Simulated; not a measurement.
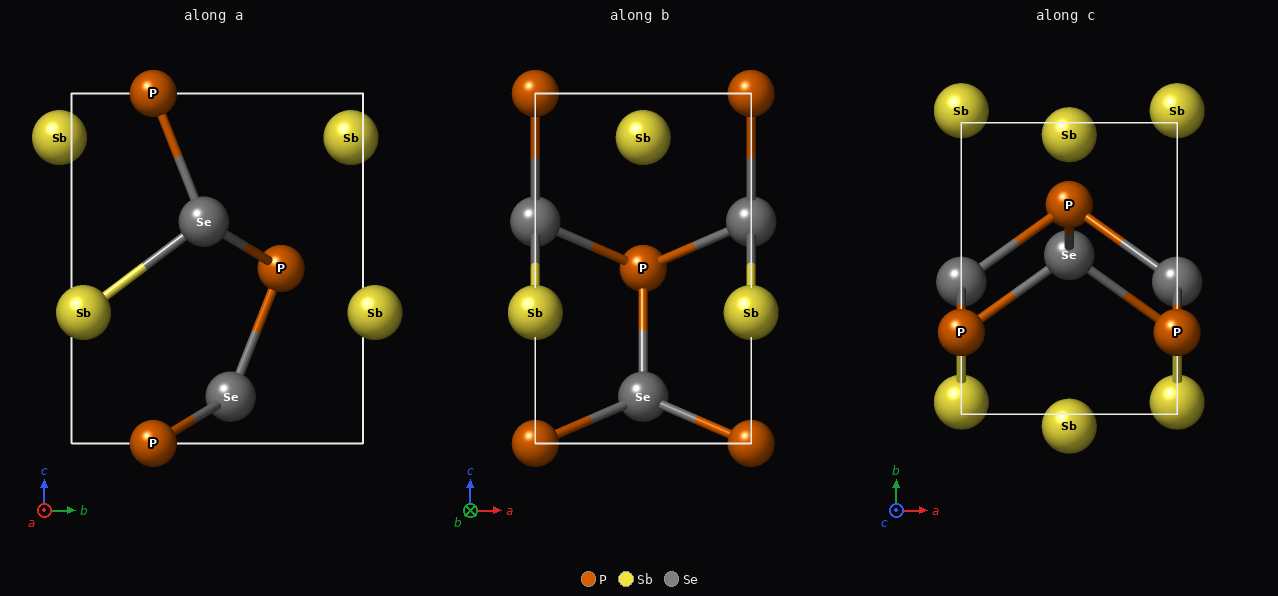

Ball-and-stick drawing of the structure, looking along the a axis, along the b axis and along the c axis. The outline marks the conventional unit cell.

Lattice parameters: a = 3.869 Å, b = 5.226 Å, c = 6.276 Å, α = 90.00°, β = 90.00°, γ = 90.00°. Put a along x and b in the xy plane.

> Give the structure in the form of a POSCAR file, with free fractional coordinates to two decimals.

```
P Sb Se
1.0
     3.869    0.000    0.000
     0.000    5.226    0.000
     0.000    0.000    6.276
P Sb Se
2 2 2
Direct
  0.00 0.28 0.00
  0.50 0.72 0.50
  0.00 0.04 0.37
  0.50 0.96 0.87
  0.00 0.45 0.63
  0.50 0.55 0.13
```

Provenance: a generated cell, made by putting these elements into a known structure type (the compound may or may not exist in this form); not relaxed. It went into a calculation with the program.

Timing: the run behind this (6 atoms in its input) took 2 min of wall time on one thread (processor not recorded). The program was a development build.
